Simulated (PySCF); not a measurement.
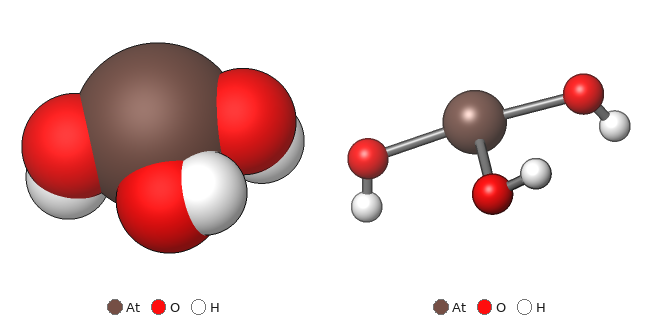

Two views of one molecule.

Which formula does it have?

AtH₃O₃, 7 atoms: 1 astatine, 3 hydrogen and 3 oxygen.

How many bonds of each kind are drawn?

3 At–O, 3 O–H. Sticks follow a distance rule.

More results for the same structure follow; atom numbers are the same in all pictures, views and colours differ. The computed structure is the end point of a PBE0/def2-SVP with core potentials optimisation.

Symmetry

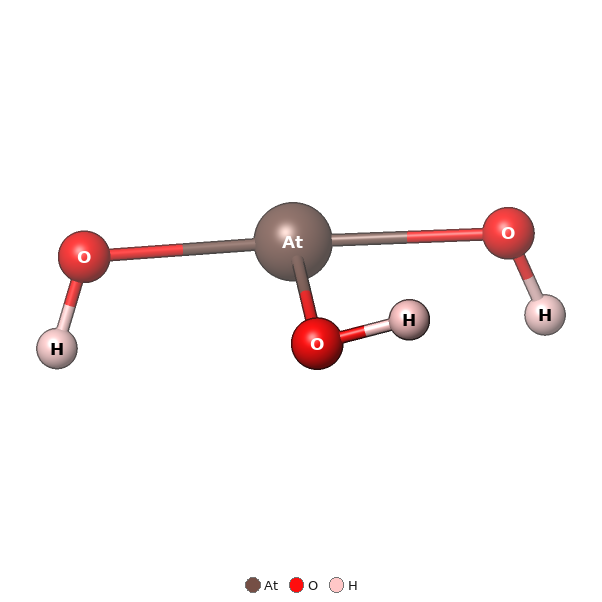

Distant atoms are faded towards the background colour.

Which symmetry elements does this geometry have?

It has no symmetry element but the identity, so the point group is C1. The group has 1 operation. The geometry is chiral, and symmetry allows a dipole moment.

Vibrations

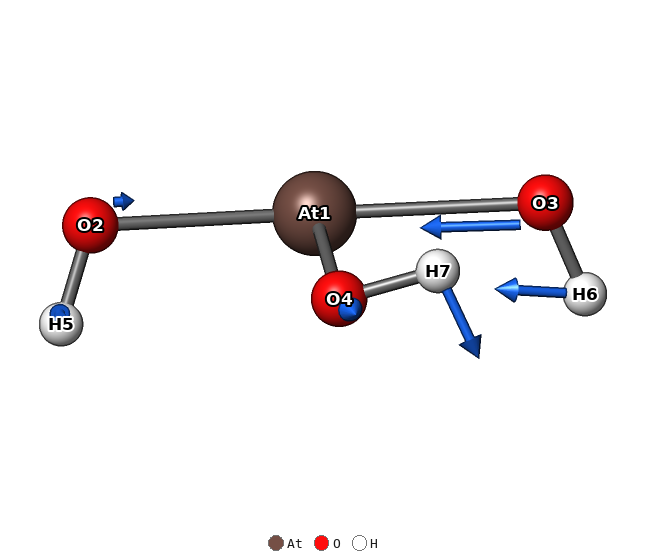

The arrows show one normal mode. Harmonic vibrations computed with RKS-based PBE0, At def2-SVP with ECP60, O def2-SVP, H def2-SVP; scalar-relativistic core potentials; density fitting (PySCF 2.14.0) at a stationary point of the same level.

What kind of motion is it?

Mostly At–O stretching.

Estimate its harmonic wavenumber.

512 cm⁻¹, symmetry a in C1, infrared intensity 56 km/mol; it is mode 7 of 15 counted from the lowest.

Bond orders

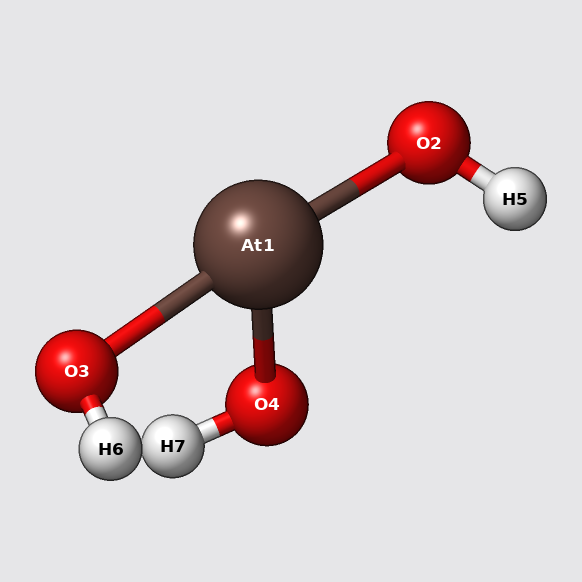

Every bond is drawn as one stick. Level of theory: PBE0/def2-SVP, core potentials on At (PySCF 2.14.0).

Which bond has the lowest Mayer bond order?

At1–O3, 0.77, at 2.173 Å.

List the Mayer bond orders of At1–O2, At1–O3, At1–O4, O2–H5, O3–H6, O4–H7.

```
  bond  Mayer order  length (Å)
At1–O2         0.86       2.133
At1–O3         0.77       2.173
At1–O4         0.87       2.097
 O2–H5         0.97       0.967
 O3–H6         0.98       0.967
 O4–H7         0.94       0.975
```

Thermal motion

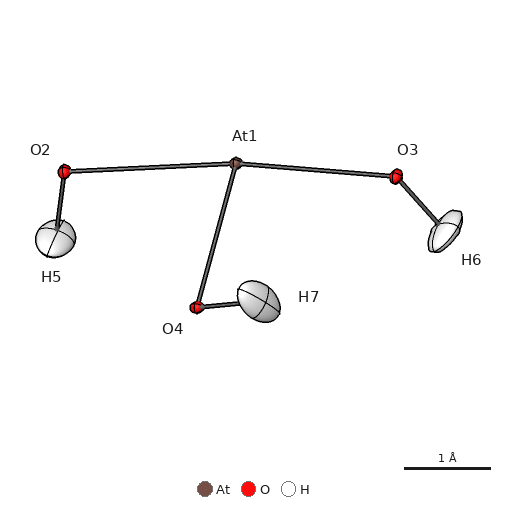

Displacement ellipsoids at the 50 % level, from the internal vibrations of the free molecule (harmonic, no overall translation or rotation; no half-axis is drawn under 0.075 Å). Vibrations computed with RKS-based PBE0, At def2-SVP with ECP60, O def2-SVP, H def2-SVP; scalar-relativistic core potentials; density fitting (PySCF 2.14.0). Temperature: 0 K (zero-point motion alone).

Which atom moves most?

H5, with U_eq = 0.0273 Å².

Does H5 move more along its bond or across it?

Across it: the root-mean-square amplitude is 0.082 Å along the bond and up to 0.232 Å across, since bending and torsion are softer than stretching.

Give the displacement parameters, one line for each set of equivalent atoms.

```tsv
atom	U_eq (Å²)	rms amplitudes (Å)
At1	0.00005	0.006, 0.007, 0.009
O2	0.0027	0.042, 0.051, 0.061
O3	0.0028	0.044, 0.050, 0.063
O4	0.0018	0.022, 0.042, 0.055
H5	0.0273	0.080, 0.147, 0.232
H6	0.0238	0.080, 0.148, 0.208
H7	0.0255	0.081, 0.138, 0.226
```

Charges

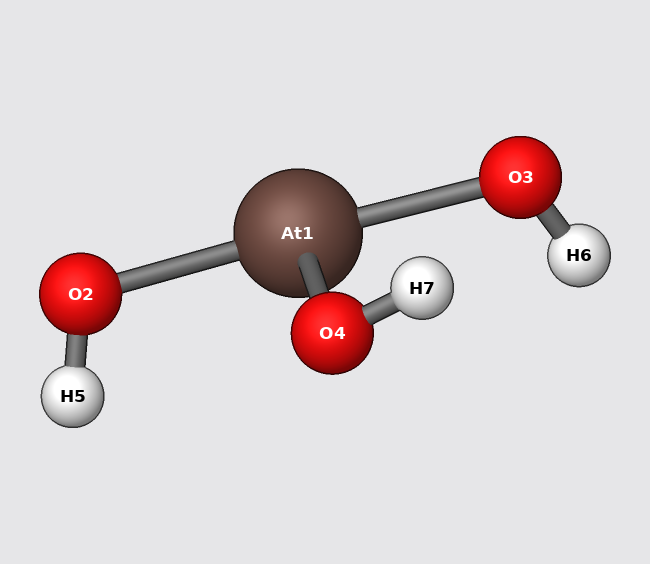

The questions are on Mulliken charges. Method: RKS-based PBE0, At def2-SVP with ECP60, O def2-SVP, H def2-SVP; scalar-relativistic core potentials; density fitting (PySCF 2.14.0).

Give the Mulliken charges atom by atom.

```json
{"atom": "At1", "value (e)": "0.99"}
{"atom": "O2", "value (e)": "−0.53"}
{"atom": "O3", "value (e)": "−0.56"}
{"atom": "O4", "value (e)": "−0.47"}
{"atom": "H5", "value (e)": "0.19"}
{"atom": "H6", "value (e)": "0.18"}
{"atom": "H7", "value (e)": "0.19"}
```

Mulliken values depend strongly on the basis set and can even reverse the polarity of a bond.

Time and hardware: the PySCF run behind this (7 atoms in its input) took 85 s of wall time on 4 threads (processor not recorded).
